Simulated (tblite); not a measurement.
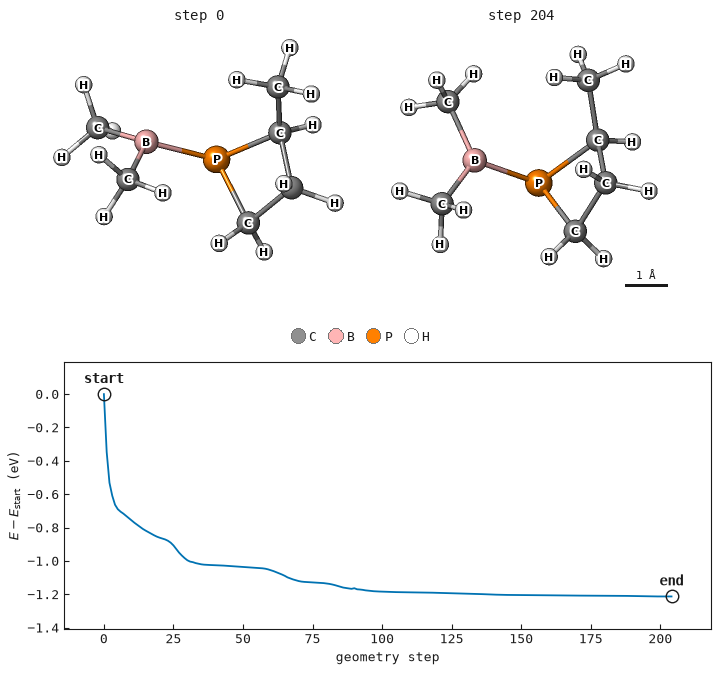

First and last geometry of a relaxation of C₆H₁₄BP, with the history of the run. A ball-and-stick model, seen at a tilt.

All numbers below come from tblite, GFN2-xTB geometry optimisation, gas phase. 

**Read the history and describe the run.**

It converged. The atom that moves furthest after the best rigid fit is an H atom (2.02 Å). Largest moves by element: H 2.02 Å, C 1.15 Å, P 0.59 Å, B 0.46 Å. Some distances before and after: C–P 1.809 → 1.903 Å, C–H 1.126 → 1.091 Å, C–C 1.500 → 1.532 Å, B–C 1.603 → 1.579 Å. Bond angles that change, for instance: B–P–C 119.5° → 104.5°, B–P–C 112.1° → 103.4°, C–C–C 110.2° → 116.7°. Among other motions, torsion angles change about C–C by about 30°. Over 204 geometry steps the energy falls by 1.213 eV. Cost: 2.7 s on 1 thread of Arm Neoverse N1, with other jobs on the host.
